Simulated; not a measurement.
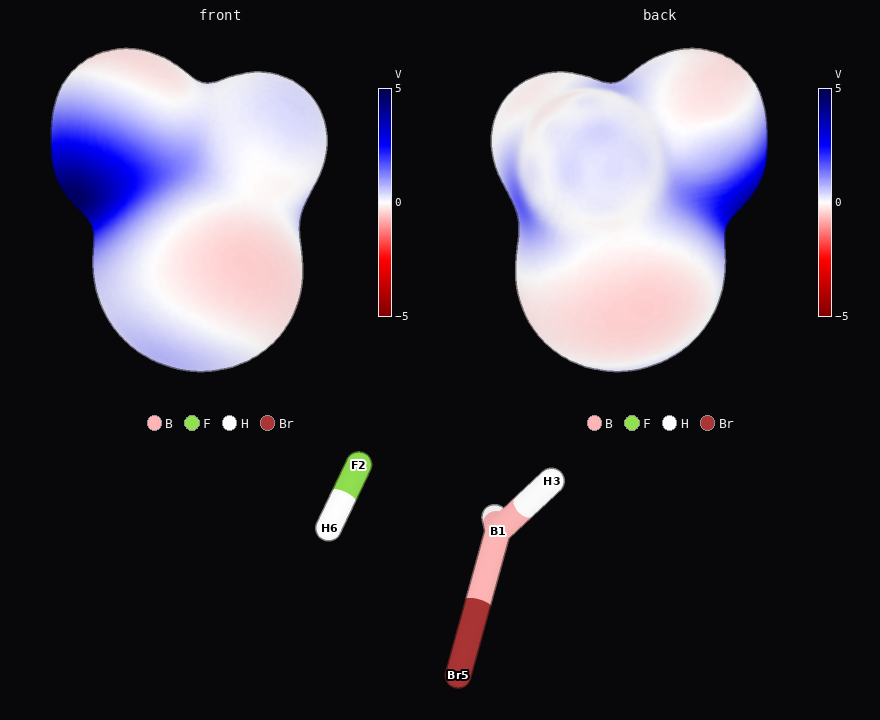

*BBrH2···HF. The molecular electrostatic potential painted on the density surface at 0.004 e/bohr³, seen from the front and from behind; the colour scale runs from red (negative) to blue (positive). The bare structure is drawn below in the same view.*

Theory: RKS B3LYP/def2-SVP.

Input file:

```
crystal:
  periodic: [false, false, false]
  atoms:
    - { symbol: B, position_ang: [0.02144, -0.461879, -0.369618] }
    - { symbol: F, position_ang: [0.002655, 0.217762, 2.052323] }
    - { symbol: H, position_ang: [1.079862, 0.058714, -0.565729] }
    - { symbol: H, position_ang: [-1.06571, -0.002687, -0.562214] }
    - { symbol: Br, position_ang: [0.077722, -2.408124, 0.112657] }
    - { symbol: H, position_ang: [0.028731, -0.686987, 2.254881] }
basis:
  gaussian: { orbitals: def2-SVP }
hamiltonian:
  xc: b3lyp
relax:
  f_tol: 0.03
  max_steps: 50
output:
  orbitals: {}
```

Run with:

```sh
dft run input.yaml --threads 2 --pin off --max-ram 3072MiB --backend cpu --events-out ev --progress --plain --runs-dir out
```

The fields are those of the run's last geometry, not of the input's.

Q: Describe the electrostatic potential map.

A: The most negative region (about −0.5 V) lies over Br5, the most positive (about +4.4 V) over H6. Br5 shows a σ-hole: about +0.7 V at the tip opposite its bond, against about 0.0 V on its flanks.

The B3LYP/def2-SVP relaxation behind this (6 atoms in its input) took 9.8 s of wall time on 2 threads of Arm Neoverse V2, with a peak memory of 0.14 GiB. The host was shared with other jobs. The program was a development build.
